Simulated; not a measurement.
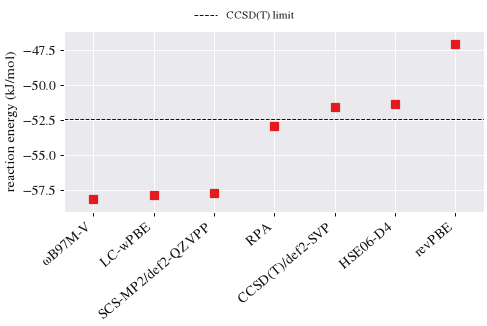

Electronic reaction energy of SnSiH₆O₂ (O[SiH2][SnH2][OH]) + H₂S (S) → SiH₄SO (O[SiH2]S) + SnH₄O ([OH][SnH3]) (SMILES in brackets) at several levels (functionals in def2-TZVPP unless a basis is named), isolated molecules at PBE0-D4 triple-zeta geometries, minima by their frequencies, no zero-point or thermal terms. The line is frozen-core CCSD(T) at the basis limit (MP2 extrapolated from triple and quadruple zeta, plus CCSD(T) less MP2 in a smaller set). RPA holds a correlation term that converges slowly with the basis, so part of the distance to the limit is basis error. No dispersion term is added to LC-wPBE and revPBE. The distance of SCS-MP2/def2-QZVPP and CCSD(T)/def2-SVP to the limit includes basis error. Core potentials past Kr.

> Which level comes closest to the line (CCSD(T) limit), and which misses most?

Closest RPA (−53.0 kJ/mol), against −52.4 kJ/mol; farthest ωB97M-V (−58.2 kJ/mol).

> Give the values.

| level | kJ/mol | less CCSD(T) limit |
| --- | --- | --- |
| ωB97M-V | −58.2 | −5.8 |
| LC-wPBE | −57.9 | −5.5 |
| SCS-MP2/def2-QZVPP | −57.7 | −5.3 |
| RPA | −53.0 | −0.5 |
| CCSD(T)/def2-SVP | −51.6 | 0.9 |
| HSE06-D4 | −51.4 | 1.0 |
| revPBE | −47.1 | 5.4 |
| CCSD(T) limit | −52.4 | 0.0 |

Caveats: outer-core shells are correlated without core-valence functions, which makes the correlated values less sure; spin-orbit coupling is left out, and with Sn it can shift these values; one conformer of each flexible molecule.
